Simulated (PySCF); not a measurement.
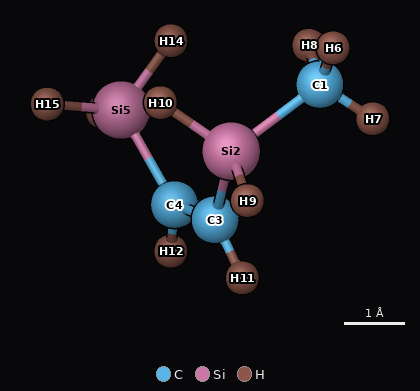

Fig. 1: The structure as given in the input (ball-and-stick view, seen at a tilt; atoms are numbered from 1 in the order of the input).

Excited-state calculation of C$_{3}$H$_{10}$Si$_{2}$

The run: excited-state calculation of C$_{3}$H$_{10}$Si$_{2}$. Method and program: TDDFT PBE/MINI, vertical, gas phase, core orbitals frozen in the response (PySCF 2.14.0).

The geometry comes from this level: GFN2-xTB. It belongs to a series of runs on one base structure; here: PBE/MINI; 6 states.

Input
```
{"job": {"kind": "uv", "xc": "PBE", "basis": "MINI", "nstates": 6, "ntriplets": 0, "tda": false}, "charge": 0, "multiplicity": 1}
C     -2.017440     0.732024     0.736072
Si    -0.913002     0.811610    -0.808945
C     -0.072160    -0.853779    -1.080776
C      1.060659    -1.284400    -0.527874
Si     2.154859    -0.351264     0.686755
H     -2.572019     1.656867     0.864256
H     -2.739256    -0.077427     0.671808
H     -1.426702     0.573543     1.633645
H     -1.747271     1.086179    -1.990214
H      0.082339     1.880563    -0.657323
H     -0.584544    -1.521621    -1.770138
H      1.410604    -2.278404    -0.797332
H      3.087157    -1.313509     1.284970
H      1.355756     0.262805     1.750265
H      2.916606     0.684804    -0.017081
```

The first line tells a small driver script what to run in PySCF; the rest is the geometry in Å.

Hardware: 1 CPU thread, shared host.

Run as:
```bash
OMP_NUM_THREADS=1 python <driver script> task.json out
```

What the program printed
```
coarse grid: 12712 points
cycle   1  E = -694.5033385815  dE = -5.755e-02  |g| = 3.469e-01  |ddm| = 5.471e+00
cycle   2  E = -694.4832422540  dE =  2.010e-02  |g| = 4.243e-01  |ddm| = 1.571e+00
cycle   3  E = -694.5501402705  dE = -6.690e-02  |g| = 4.145e-02  |ddm| = 8.644e-01
cycle   4  E = -694.5506158545  dE = -4.756e-04  |g| = 2.701e-02  |ddm| = 1.104e-01
cycle   5  E = -694.5508572984  dE = -2.414e-04  |g| = 4.593e-03  |ddm| = 4.406e-02
cycle   6  E = -694.5508638742  dE = -6.576e-06  |g| = 1.585e-03  |ddm| = 9.649e-03
final grid: 111200 points
cycle   7  E = -694.5907587183  dE = -7.264e-06  |g| = 5.575e-03  |ddm| = 2.537e-02
cycle   8  E = -694.5907519002  dE =  6.818e-06  |g| = 7.212e-03  |ddm| = 2.364e-02
cycle   9  E = -694.5907698328  dE = -1.793e-05  |g| = 8.576e-04  |ddm| = 1.354e-02
cycle  10  E = -694.5907700469  dE = -2.141e-07  |g| = 4.627e-04  |ddm| = 1.944e-03
cycle  11  E = -694.5907701207  dE = -7.382e-08  |g| = 3.706e-05  |ddm| = 7.134e-04
cycle  12  E = -694.5907701213  dE = -5.834e-10  |g| = 1.062e-05  |ddm| = 1.078e-04
```

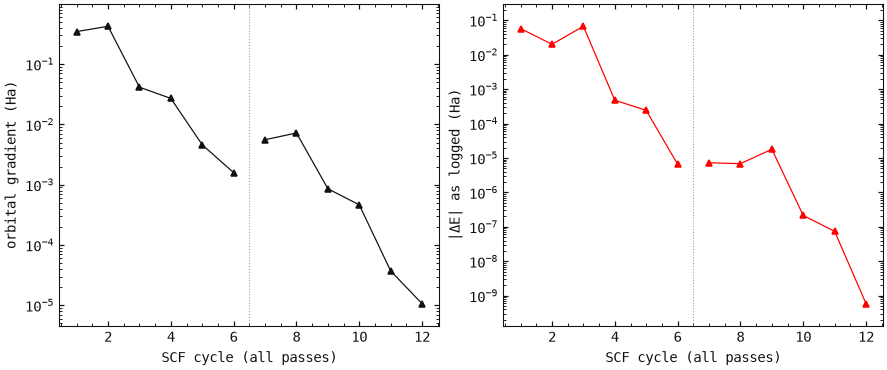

Fig. 2: Convergence of the self-consistent field: orbital gradient and size of the energy change against the SCF cycle. The dotted line marks the change from a coarse to the final integration grid. The first 6 cycles use a coarse grid, the final grid takes over at cycle 7, and the field converges after 12 cycles in all.

```
converged SCF energy = -694.5907701213

Static polarisability (au): isotropic 58.655, principal 44.658 55.433 75.875

Singlet excitations
state   eV       nm        f      main configurations
  1   6.3668    194.7   0.00905   H-1->L 0.99
  2   6.8598    180.7   0.19291   H->L 0.44, H-2->L 0.28, H-3->L 0.16
  3   6.8887    180.0   0.03559   H-2->L 0.72, H->L 0.16
  4   7.3039    169.8   0.02307   H-4->L 0.79, H-3->L 0.16
  5   7.4041    167.5   0.05093   H-3->L 0.55, H-4->L 0.21, H-5->L 0.15
  6   8.1295    152.5   0.02766   H-6->L 0.79, H-5->L 0.14
```

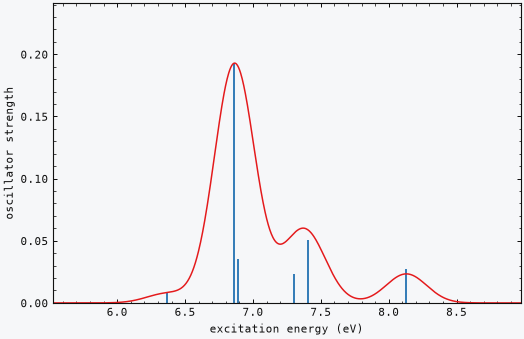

Fig. 3: Computed excitations as sticks (degenerate states added up, dark ones marked on the axis), with a Gaussian envelope of 0.35 eV full width at half maximum, scaled to the tallest. Of the 6 states the lowest lies at 6.37 eV (f = 0.009); the strongest line is at 6.86 eV, or 181 nm (f = 0.193).

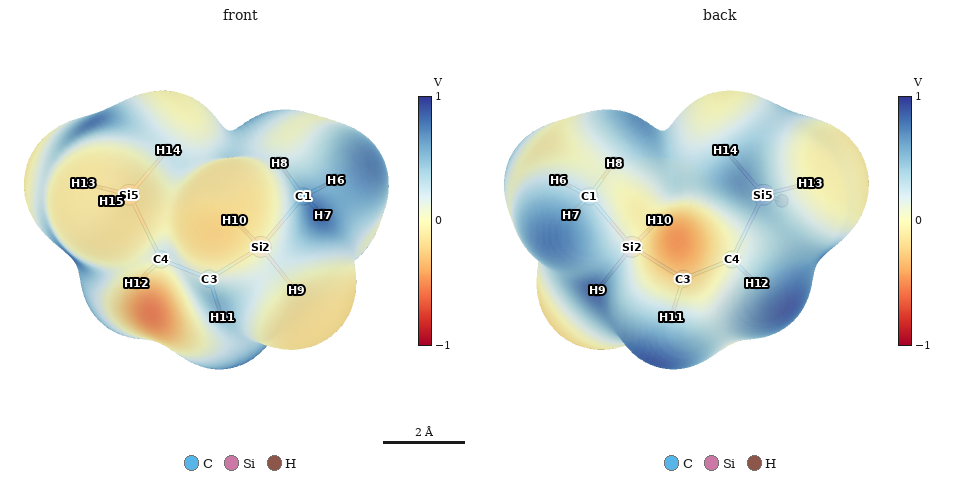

Fig. 4: The molecular electrostatic potential painted on the density surface at 0.002 e/bohr³, seen face on and from behind; red is negative and blue positive.

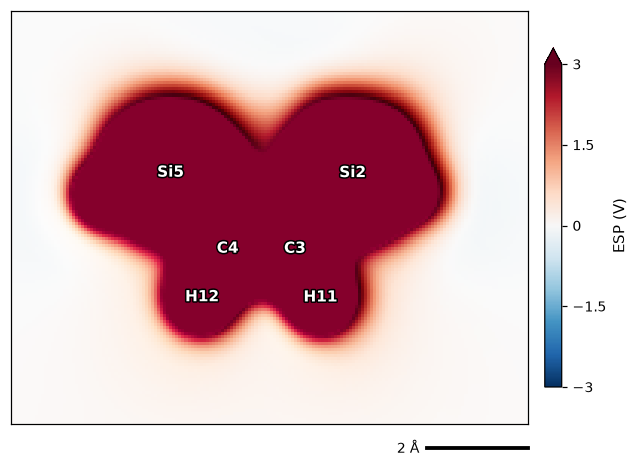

Fig. 5: Molecular electrostatic potential on the plane of atoms Si2, C3 and C4. The potential has no marked negative region in this plane.

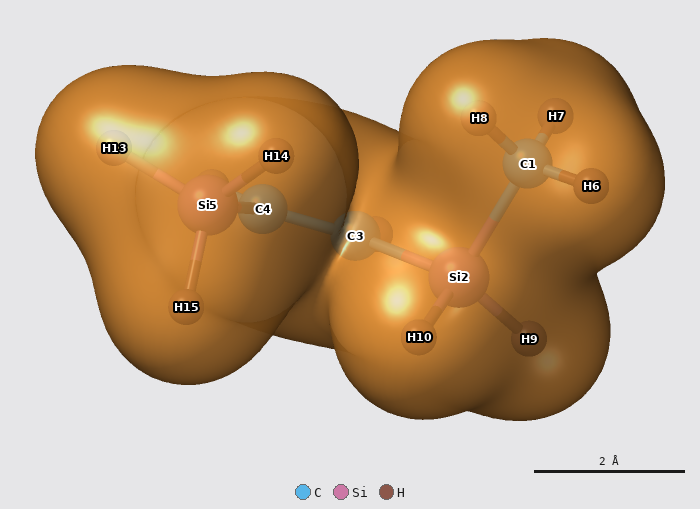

Fig. 6: Isosurface of the electron density at 0.05 e/Å³ (orange), seen from the side. At this value the surface is in one piece. On the grid the lowest density along these lines, outside the cores, is 1.9 e/Å³ (C–C, 1.33 Å), 0.56 e/Å³ (C–Si, 1.88 Å), 1.4 e/Å³ (C–H, 1.09 Å) and 0.55 e/Å³ (Si–H, 1.47 Å).

Key numbers

- outcome: converged
- total energy: −694.590770 hartree
- HOMO: −8.72 eV
- LUMO: −3.25 eV
- dipole moment: 1.03 D
- mean polarisability: 58.65 a.u.
- lowest excitation: 6.37 eV
- wall time: 6.5 s
- peak memory: 0.32 GiB

Notes

Settings chosen away from the usual ones: PBE/MINI; 6 states.

Hardware used: one thread of AMD EPYC 9R45. The machine was shared with other jobs.
